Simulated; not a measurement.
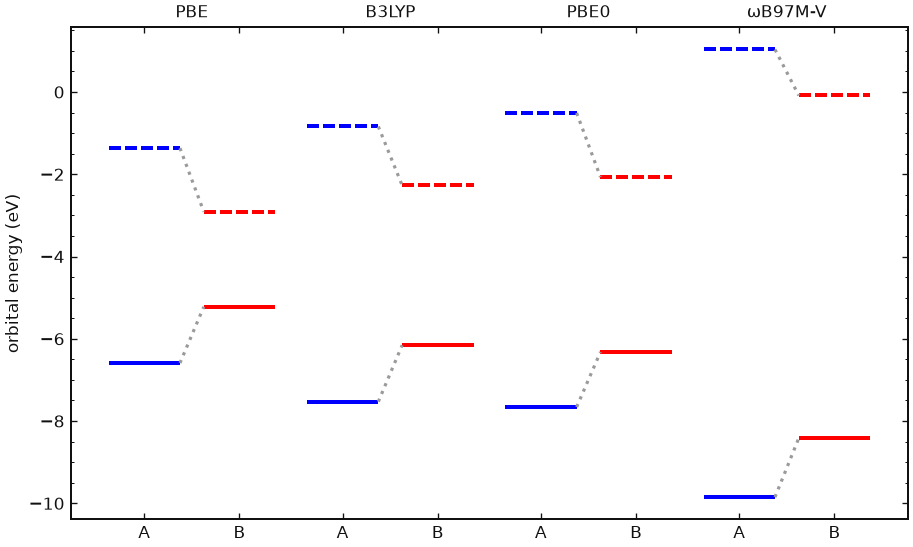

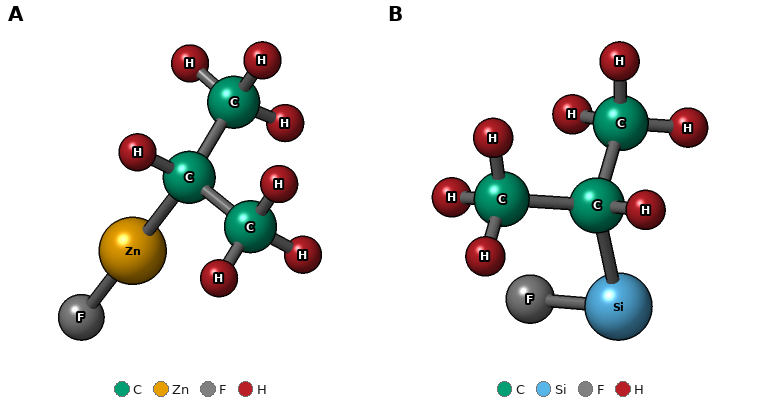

One change: A, C₃H₇FZn (SMILES C[CH](C)[Zn][F]), becomes B, C₃H₇FSi (SMILES CC(C)[Si]F). ZnF (bound through Zn) on C is replaced by SiF (bound through Si). HOMO (solid) and LUMO (dashed) computed in def2-TZVPP at PBE0-D4/def2-TZVP geometries, both minima by their frequencies, gas phase. Empty levels above zero depend strongly on the basis.

What does the change do to HOMO and LUMO?

PBE: the HOMO rises by 1.37 eV, the LUMO falls by 1.55 eV, and the separation goes from 5.22 to 2.31 eV. B3LYP: the HOMO rises by 1.37 eV, the LUMO falls by 1.43 eV, and the separation goes from 6.69 to 3.89 eV. PBE0: the HOMO rises by 1.34 eV, the LUMO falls by 1.56 eV, and the separation goes from 7.15 to 4.25 eV. ωB97M-V: the HOMO rises by 1.43 eV, the LUMO falls by 1.12 eV, and the separation goes from 10.88 to 8.33 eV.

Do the functionals agree on the effect?

They agree on the direction for both levels; the HOMO shift lies between 1.34 and 1.43 eV and the LUMO shift between −1.56 and −1.12 eV, while the separations themselves differ by up to 6.0 eV between functionals.

Caveats: one conformer of each flexible molecule.
